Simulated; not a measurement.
# Electron bands of 1T-PbCl₂ 3 layers

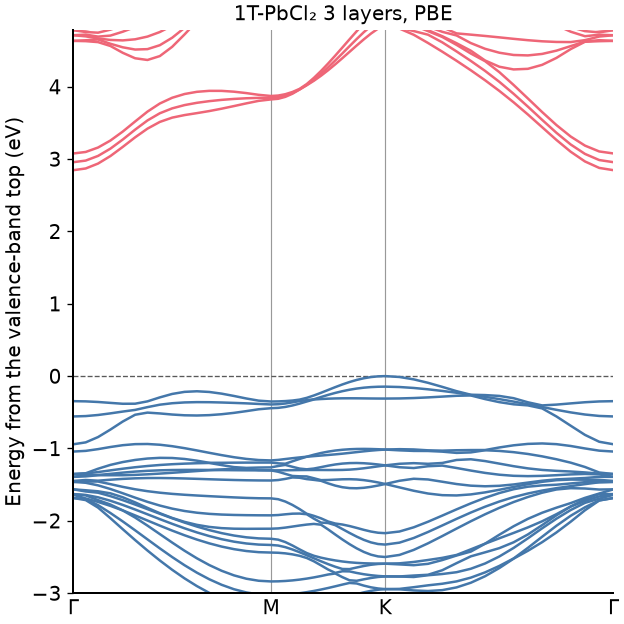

1T-PbCl₂ 3 layers; a = 4.346 Å in the plane. These bands were taken from a PBE calculation by the program (a plane-wave cutoff of 420 eV and 18 × 18 × 1 k-points). Zero is the top of the valence band.

Along this path the valence-band top lies at K and the conduction-band bottom at Γ. That makes an indirect gap of 2.85 eV. Vertical transitions start at 3.19 eV, at Γ. PBE as a rule gives too small a gap, so the measured one is probably larger. Spin–orbit coupling is left out.

| point | highest filled (eV) | lowest empty (eV) | difference (eV) |
| --- | --- | --- | --- |
| Γ | −0.35 | 2.85 | 3.19 |
| M | −0.35 | 3.82 | 4.18 |
| K | 0.00 | 4.85 | 4.85 |

Some of these levels lie outside the frame of the plot.

Measured cost: 39 s on 4 threads of Intel Xeon Platinum 8488C (Sapphire Rapids), shared host (SCF, bands and DOS, PBE-D3(BJ), PbCl2, 9 atoms, k-mesh 18×18×1, cutoff 420 eV).
